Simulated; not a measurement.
**Run report: C7H8, geometry relaxation**

System: C7H8.
Method: RHF/STO-3G.

Figures and captions count atoms from 1; the log counts them from 0 in places.

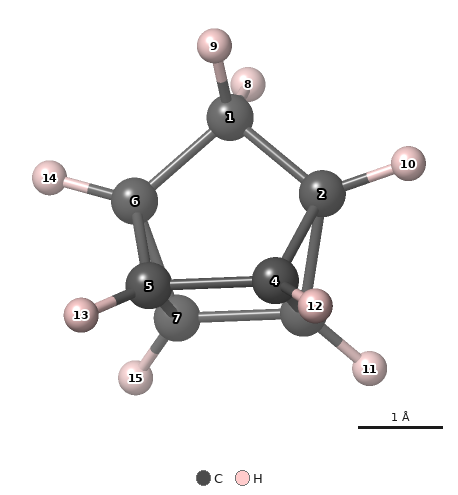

*The structure as given in the input (ball-and-stick view, seen at a tilt; atoms are numbered from 1 in the order of the input).*

Bond lengths as drawn: C–C 1.52 to 1.55 Å and C–H 1.10 to 1.11 Å.

## Input
```yaml
crystal:
  periodic: [false, false, false]
  atoms:
    - { symbol: C, position_ang: [1.43253538, -0.34088689, 0.50130711] }
    - { symbol: C, position_ang: [0.47969515, -1.12766937, -0.38095698] }
    - { symbol: C, position_ang: [-0.37521755, -0.18961527, -1.2199577] }
    - { symbol: C, position_ang: [-0.96501747, -0.85607126, 0.01124963] }
    - { symbol: C, position_ang: [-0.90884805, 0.4955127, 0.76983555] }
    - { symbol: C, position_ang: [0.5630906, 0.8796539, 0.74557321] }
    - { symbol: C, position_ang: [-0.319114, 1.16198049, -0.46139694] }
    - { symbol: H, position_ang: [2.37933558, -0.08692592, -0.02125693] }
    - { symbol: H, position_ang: [1.67869824, -0.87880876, 1.44154369] }
    - { symbol: H, position_ang: [0.74579875, -2.11484677, -0.78773031] }
    - { symbol: H, position_ang: [-0.61015325, -0.34155068, -2.28222374] }
    - { symbol: H, position_ang: [-1.74590215, -1.62479601, 0.08846721] }
    - { symbol: H, position_ang: [-1.64188624, 0.87788462, 1.49311581] }
    - { symbol: H, position_ang: [0.90518879, 1.7219197, 1.36553343] }
    - { symbol: H, position_ang: [-0.50627378, 2.16118953, -0.87761302] }
basis:
  gaussian: { orbitals: STO-3G }
hamiltonian:
  xc: hf
relax:
  f_tol: 0.004
  max_steps: 150
```

Run on 4 threads of AMD EPYC (Zen 3), 189 GiB of memory available, shared host.

Launch command:
```bash
dft run input.yaml --threads 4 --pin off --max-ram 10240MiB --backend cpu --events-out ev --progress --plain --runs-dir out
```

## The program's output
```
The last accepted step is kept in [file] (removed where the run ends without a failure and the disk answers)
Engine: dft, x86_64-unknown-linux-gnu
Functional definition: HF
  exchange = exact_x
  correlation = 0
679 factors; integrals over basis functions are off by at most 1.5e-5 eV
mean field evaluation 1: about -7247.8099 eV, gradient 1.7e1 eV
mean field evaluation 2: about -7248.0995 eV, gradient 1.7e1 eV
mean field evaluation 4: about -7249.4196 eV, gradient 6.5e-1 eV
mean field evaluation 8: about -7249.4200 eV, gradient 1.2e-5 eV
mean field -7249.42003971 eV, -266.4112726258 hartree, gradient 2.2e-5 eV, S^2 0.000000; 0 other end points of the search recorded, 0 dependent functions left out
the calculation of the forces begins
reference -7249.42003971 eV, -266.4112726258 hartree; 25, 25 occupied and 18, 18 virtual orbitals, 679 factors
relax step   1: F+E_penalty+E_count = -7249.42003971 eV  Δ(F+E_penalty+E_count) = +0.000e0 eV  max|allowed force component| = 1.485e0 eV/Å  Δτ_max = 0.0000 Å  (26 SCF iters, accepted)
these checks for a lower state are left out or cut short: starts, cluster_reference, orbital_swaps, neighbouring_geometries, increment
679 factors; integrals over basis functions are off by at most 1.5e-5 eV
mean field evaluation 16: about -7249.5050 eV, gradient 2.1e-5 eV
mean field -7249.50502242 eV, -266.4143956831 hartree, gradient 2.1e-5 eV, S^2 0.000000; 0 other end points of the search recorded, 0 dependent functions left out
the calculation of the forces begins
reference -7249.50502242 eV, -266.4143956831 hartree; 25, 25 occupied and 18, 18 virtual orbitals, 679 factors
relax step   2: F+E_penalty+E_count = -7249.50502242 eV  Δ(F+E_penalty+E_count) = -8.498e-2 eV  max|allowed force component| = 2.072e-1 eV/Å  Δτ_max = 0.0221 Å  (23 SCF iters, accepted)
these checks for a lower state are left out or cut short: starts, cluster_reference, orbital_swaps, neighbouring_geometries, increment
679 factors; integrals over basis functions are off by at most 1.5e-5 eV
mean field -7249.50656987 eV, -266.4144525505 hartree, gradient 2.0e-5 eV, S^2 0.000000; 0 other end points of the search recorded, 0 dependent functions left out
the calculation of the forces begins
reference -7249.50656987 eV, -266.4144525505 hartree; 25, 25 occupied and 18, 18 virtual orbitals, 679 factors
relax step   3: F+E_penalty+E_count = -7249.50656987 eV  Δ(F+E_penalty+E_count) = -1.547e-3 eV  max|allowed force component| = 3.706e-2 eV/Å  Δτ_max = 0.0057 Å  (23 SCF iters, accepted)
these checks for a lower state are left out or cut short: starts, cluster_reference, orbital_swaps, neighbouring_geometries, increment
679 factors; integrals over basis functions are off by at most 1.5e-5 eV
mean field -7249.50667766 eV, -266.4144565117 hartree, gradient 2.0e-5 eV, S^2 0.000000; 0 other end points of the search recorded, 0 dependent functions left out
the calculation of the forces begins
reference -7249.50667766 eV, -266.4144565117 hartree; 25, 25 occupied and 18, 18 virtual orbitals, 679 factors
relax step   4: F+E_penalty+E_count = -7249.50667766 eV  Δ(F+E_penalty+E_count) = -1.078e-4 eV  max|allowed force component| = 1.320e-2 eV/Å  Δτ_max = 0.0019 Å  (23 SCF iters, accepted)
these checks for a lower state are left out or cut short: starts, cluster_reference, orbital_swaps, neighbouring_geometries, increment
679 factors; integrals over basis functions are off by at most 1.5e-5 eV
mean field evaluation 32: about -7249.2424 eV, gradient 1.3e-4 eV
mean field -7249.50669229 eV, -266.4144570496 hartree, gradient 2.0e-5 eV, S^2 0.000000; 0 other end points of the search recorded, 0 dependent functions left out
the calculation of the forces begins
reference -7249.50669229 eV, -266.4144570496 hartree; 25, 25 occupied and 18, 18 virtual orbitals, 679 factors
relax step   5: F+E_penalty+E_count = -7249.50669229 eV  Δ(F+E_penalty+E_count) = -1.464e-5 eV  max|allowed force component| = 3.459e-3 eV/Å  Δτ_max = 0.0005 Å  (22 SCF iters, accepted)
```

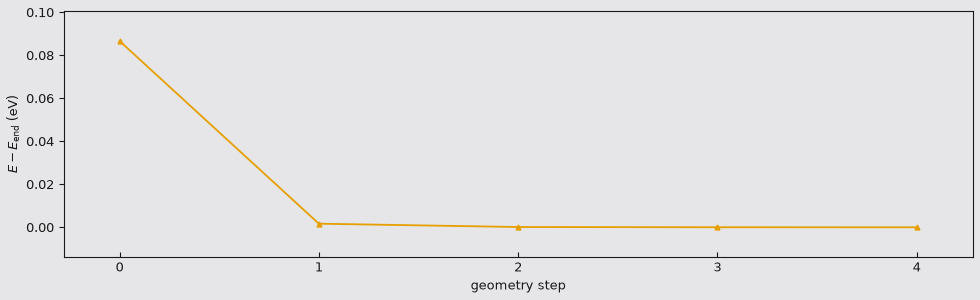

*Progress of the relaxation, step by step (the first geometry is step 0 here and step 1 in the log).*

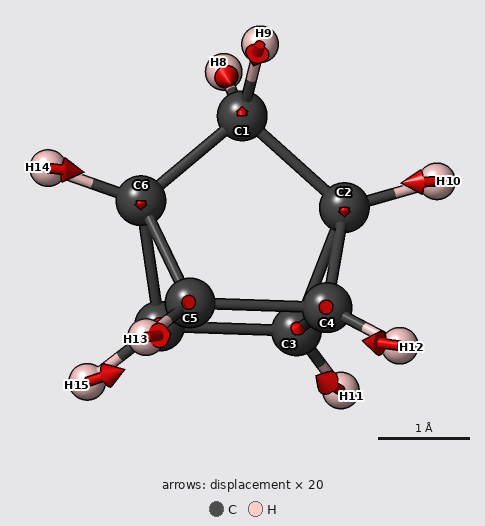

*The starting structure with the displacements as red arrows, magnified 20 times (ball-and-stick view, seen at a tilt). The two geometries are laid on each other by the best rigid fit.*

The largest moves after the best rigid fit, 0.025 Å, are those of H11, H12, H13 and H15. By element the largest moves are H 0.025 Å, C 0.007 Å. Among the contacts that change: C1–H8 1.111 → 1.089 Å, C2–H10 1.100 → 1.081 Å, C3–C4 1.519 → 1.505 Å, C2–C3 1.521 → 1.512 Å. The energy falls by 0.087 eV in 4 geometry steps. Largest force component: 1.5 eV/Å at the start, 0.0035 eV/Å at the end. (Atoms are counted from 1 in the order of the input.)

```
679 factors; integrals over basis functions are off by at most 1.5e-5 eV
mean field -7249.50669229 eV, -266.4144570496 hartree, gradient 2.0e-5 eV, S^2 0.000000; 1 other end points of the search recorded, 0 dependent functions left out
the calculation of the forces begins
reference -7249.50669229 eV, -266.4144570496 hartree; 25, 25 occupied and 18, 18 virtual orbitals, 679 factors
Total energy: -7249.50669229 eV, -266.4144570496 hartree
Atom 0 at     1.437673    -0.342132     0.503146 Å, force    -0.003243     0.000714    -0.001032 eV/Å
Atom 1 at     0.474522    -1.126539    -0.382757 Å, force     0.001086    -0.002821    -0.002028 eV/Å
Atom 2 at    -0.376092    -0.193402    -1.213660 Å, force    -0.001759    -0.000626    -0.002150 eV/Å
Atom 3 at    -0.960446    -0.853595     0.005936 Å, force     0.000794    -0.003459     0.001577 eV/Å
Atom 4 at    -0.904195     0.498402     0.764850 Å, force    -0.002214     0.001554     0.000741 eV/Å
Atom 5 at     0.557957     0.880968     0.743782 Å, force     0.000732     0.002445     0.002564 eV/Å
Atom 6 at    -0.320073     1.158651    -0.454827 Å, force     0.002858     0.002614    -0.000295 eV/Å
Atom 7 at     2.364021    -0.092088    -0.011006 Å, force     0.000036    -0.000442     0.000231 eV/Å
Atom 8 at     1.676117    -0.869452     1.425140 Å, force     0.000375     0.000347    -0.000093 eV/Å
Atom 9 at     0.745009    -2.096168    -0.778021 Å, force     0.001241     0.000205     0.000422 eV/Å
Atom 10 at    -0.610998    -0.333850    -2.258661 Å, force    -0.000031     0.001345    -0.000010 eV/Å
Atom 11 at    -1.734345    -1.603007     0.085896 Å, force    -0.000437     0.000673     0.001148 eV/Å
Atom 12 at    -1.631548     0.867924     1.472907 Å, force    -0.000566    -0.001200    -0.000190 eV/Å
Atom 13 at     0.902946     1.704078     1.354561 Å, force     0.001029    -0.000750     0.000380 eV/Å
Atom 14 at    -0.508617     2.137180    -0.871794 Å, force     0.000097    -0.000600    -0.001264 eV/Å
Dipole moment:     0.002567    -0.000611     0.000899 e Å
```

## Trajectory as extended XYZ (Å, eV, eV/Å), 5 frames, from step=1 to step=5
```
15
Properties=species:S:1:pos:R:3:forces:R:3 step=1 energy=-7249.42004
C     1.4325   -0.3409    0.5013    1.4852  -0.3538   0.5205
C     0.4797   -1.1277   -0.3810   -0.5202  -0.5955  -0.5709
C    -0.3752   -0.1896   -1.2200   -0.2367  -0.5983  -0.2068
C    -0.9650   -0.8561    0.0112   -0.0911  -0.4349  -0.5091
C    -0.9088    0.4955    0.7698   -0.0463   0.6651   0.1068
C     0.5631    0.8797    0.7456   -0.4612   0.8283   0.2287
C    -0.3191    1.1620   -0.4614   -0.1895   0.5027   0.4107
H     2.3793   -0.0869   -0.0213   -0.8045  -0.2268   0.4632
H     1.6787   -0.8788    1.4415   -0.1933   0.4643  -0.8126
H     0.7458   -2.1148   -0.7877   -0.1327   0.7734   0.3544
H    -0.6102   -0.3416   -2.2822    0.1653   0.1496   0.7940
H    -1.7459   -1.6248    0.0885    0.5645   0.5997  -0.0383
H    -1.6419    0.8779    1.4931    0.5265  -0.3142  -0.5514
H     0.9052    1.7219    1.3655   -0.1936  -0.6950  -0.4699
H    -0.5063    2.1612   -0.8776    0.1275  -0.7647   0.2807
15
Properties=species:S:1:pos:R:3:forces:R:3 step=2 energy=-7249.50502
C     1.4388   -0.3424    0.5036    0.0679  -0.0158   0.0232
C     0.4760   -1.1260   -0.3819   -0.2072   0.0245  -0.0853
C    -0.3778   -0.1926   -1.2156    0.0395  -0.0984   0.1571
C    -0.9630   -0.8540    0.0062    0.1586   0.0389  -0.0959
C    -0.9068    0.4987    0.7653    0.1605   0.0512  -0.0869
C     0.5593    0.8797    0.7439   -0.2048   0.0735  -0.0587
C    -0.3215    1.1600   -0.4565    0.0377  -0.0859   0.1644
H     2.3676   -0.0938   -0.0081   -0.0411   0.0127  -0.0194
H     1.6810   -0.8698    1.4253   -0.0455   0.0078  -0.0109
H     0.7437   -2.0959   -0.7787    0.0159   0.0054   0.0108
H    -0.6118   -0.3375   -2.2605    0.0031   0.0208   0.0084
H    -1.7346   -1.6065    0.0837    0.0002   0.0178   0.0140
H    -1.6317    0.8718    1.4745   -0.0013  -0.0212  -0.0077
H     0.9015    1.7045    1.3542    0.0152  -0.0130   0.0004
H    -0.5087    2.1408   -0.8697    0.0013  -0.0182  -0.0134
15
Properties=species:S:1:pos:R:3:forces:R:3 step=3 energy=-7249.50657
C     1.4368   -0.3419    0.5028    0.0332  -0.0082   0.0122
C     0.4746   -1.1271   -0.3830   -0.0262   0.0371   0.0065
C    -0.3758   -0.1935   -1.2136   -0.0019  -0.0109   0.0052
C    -0.9602   -0.8537    0.0061    0.0084  -0.0043  -0.0084
C    -0.9040    0.4983    0.7650    0.0062   0.0096  -0.0038
C     0.5581    0.8815    0.7442   -0.0292  -0.0236  -0.0263
C    -0.3198    1.1586   -0.4548    0.0025   0.0019   0.0123
H     2.3631   -0.0920   -0.0111    0.0085   0.0011  -0.0031
H     1.6754   -0.8692    1.4246    0.0038  -0.0040   0.0074
H     0.7434   -2.0967   -0.7791    0.0154  -0.0034   0.0053
H    -0.6101   -0.3353   -2.2584   -0.0060   0.0096  -0.0068
H    -1.7331   -1.6041    0.0853   -0.0117   0.0030   0.0054
H    -1.6302    0.8689    1.4734   -0.0120  -0.0053   0.0005
H     0.9014    1.7054    1.3546    0.0152  -0.0039   0.0054
H    -0.5076    2.1377   -0.8705   -0.0062   0.0012  -0.0116
15
Properties=species:S:1:pos:R:3:forces:R:3 step=4 energy=-7249.50668
C     1.4379   -0.3422    0.5032   -0.0132   0.0033  -0.0050
C     0.4746   -1.1263   -0.3827    0.0040  -0.0115  -0.0031
C    -0.3763   -0.1934   -1.2135    0.0047  -0.0028  -0.0098
C    -0.9603   -0.8535    0.0060   -0.0055  -0.0079   0.0013
C    -0.9043    0.4984    0.7646   -0.0015   0.0021   0.0110
C     0.5579    0.8807    0.7437    0.0055   0.0090   0.0067
C    -0.3200    1.1586   -0.4548    0.0002   0.0091  -0.0032
H     2.3641   -0.0920   -0.0110    0.0017  -0.0002   0.0008
H     1.6762   -0.8696    1.4252    0.0016  -0.0006   0.0004
H     0.7447   -2.0958   -0.7782    0.0030  -0.0022   0.0005
H    -0.6113   -0.3342   -2.2584    0.0003   0.0032  -0.0015
H    -1.7340   -1.6032    0.0858   -0.0019   0.0010   0.0027
H    -1.6315    0.8684    1.4726   -0.0020  -0.0028   0.0009
H     0.9025    1.7039    1.3545    0.0033   0.0008   0.0017
H    -0.5084    2.1372   -0.8715   -0.0001  -0.0005  -0.0034
15
Properties=species:S:1:pos:R:3:forces:R:3 step=5 energy=-7249.50669
C     1.4377   -0.3421    0.5031   -0.0032   0.0007  -0.0010
C     0.4745   -1.1265   -0.3828    0.0011  -0.0028  -0.0020
C    -0.3761   -0.1934   -1.2137   -0.0018  -0.0006  -0.0022
C    -0.9604   -0.8536    0.0059    0.0008  -0.0035   0.0016
C    -0.9042    0.4984    0.7649   -0.0022   0.0016   0.0007
C     0.5580    0.8810    0.7438    0.0007   0.0024   0.0026
C    -0.3201    1.1587   -0.4548    0.0029   0.0026  -0.0003
H     2.3640   -0.0921   -0.0110    0.0000  -0.0004   0.0002
H     1.6761   -0.8695    1.4251    0.0004   0.0003  -0.0001
H     0.7450   -2.0962   -0.7780    0.0012   0.0002   0.0004
H    -0.6110   -0.3338   -2.2587    0.0000   0.0013   0.0000
H    -1.7343   -1.6030    0.0859   -0.0004   0.0007   0.0011
H    -1.6315    0.8679    1.4729   -0.0006  -0.0012  -0.0002
H     0.9029    1.7041    1.3546    0.0010  -0.0008   0.0004
H    -0.5086    2.1372   -0.8718    0.0001  -0.0006  -0.0013
```

## Summary

```tsv
quantity	value
outcome	converged
total energy	−7249.5067 eV
SCF solution under orbital rotations	stable
largest force (length of the vector) at the end	0.004 eV/Å
wall time	5.8 s (CPU time 18 s)
peak memory	0.11 GiB
```
